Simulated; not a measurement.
## Single-point calculation, with input and output: CH₃BrGaO

The run: single-point calculation of CH₃BrGaO, multiplicity 2. Method and program: UKS M06-2X/STO-3G.

The geometry comes from this level: PBE0-D4/def2-TZVP.

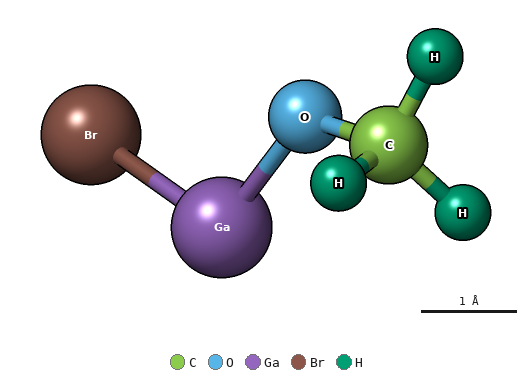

Fig. 1: The structure (ball-and-stick view, seen at a tilt). Sticks mark near contacts.

## The input
```yaml
crystal:
  periodic: [false, false, false]
  atoms:
    - {symbol: C, position_ang: [0.604293, 0.903318, 0.257460]}
    - {symbol: O, position_ang: [-0.372762, 0.048768, -0.281933]}
    - {symbol: Ga, position_ang: [-0.508476, -1.724166, -0.048662]}
    - {symbol: Br, position_ang: [-2.321575, -2.698830, -1.113026]}
    - {symbol: H, position_ang: [0.495606, 1.880275, -0.222028]}
    - {symbol: H, position_ang: [0.478301, 1.040769, 1.337095]}
    - {symbol: H, position_ang: [1.624613, 0.549856, 0.071084]}
basis:
  gaussian: {orbitals: STO-3G}
magnetization: {spin_polarized: true, initial_magnetization: 1}
hamiltonian: {xc: {name: M06-2X}}
output: {forces: true}
```

Run on 4 threads of Arm Neoverse V2, 23 GiB of memory available, shared host.

Command:
```bash
dft run in.yaml --threads 4 --pin off --events-out ev --progress --plain --max-ram 10444MiB
```

## Output
```
Error: YAML parse error: error: line 14 column 19: hamiltonian.xc: no functional is named "M06-2X"; the names, which are not case-sensitive, are SVWN5, SPW92, PBE, PBE0, PBEsol, revPBE, revPBE0, RPBE, rPW86-PBE, HSE06, wPBEh, LC-wPBE, HISS, HF, BLYP, B3LYP, B3LYP5, BHLYP, CAM-B3LYP, r2SCAN, r2SCANh, r2SCAN0, r2SCAN50, B97, wB97, wB97X, wB97X-V, B97M-V, wB97M-V, B2PLYP, B2GP-PLYP, PBE0-DH, PBE-QIDH
  --> <input>:14:19
   |
12 |   gaussian: {orbitals: STO-3G}
13 | magnetization: {spin_polarized: true, initial_magnetization: 1}
14 | hamiltonian: {xc: {name: M06-2X}}
   |                   ^ hamiltonian.xc: no functional is named "M06-2X"; the names, which are not case-sensitive, are SVWN5, SPW92, PBE, PBE0, PBEsol, revPBE, revPBE0, RPBE, rPW86-PBE, HSE06, wPBEh, LC-wPBE, HISS, HF, BLYP, B3LYP, B3LYP5, BHLYP, CAM-B3LYP, r2SCAN, r2SCANh, r2SCAN0, r2SCAN50, B97, wB97, wB97X, wB97X-V, B97M-V, wB97M-V, B2PLYP, B2GP-PLYP, PBE0-DH, PBE-QIDH
15 | output: {forces: true}
   |
```

## What the run reported

```tsv
quantity	value
outcome	refused by the program
```

## What went wrong

A setting was made wrong on purpose: method. The program refused the input: “YAML parse error: error: line 14 column 19: hamiltonian.xc: no functional is named "M06-2X" …”

The run behind this (7 atoms in its input) lasted 0.05 s of wall time on 4 threads of Arm Neoverse V2. The machine was shared with other jobs. The program was a development build.
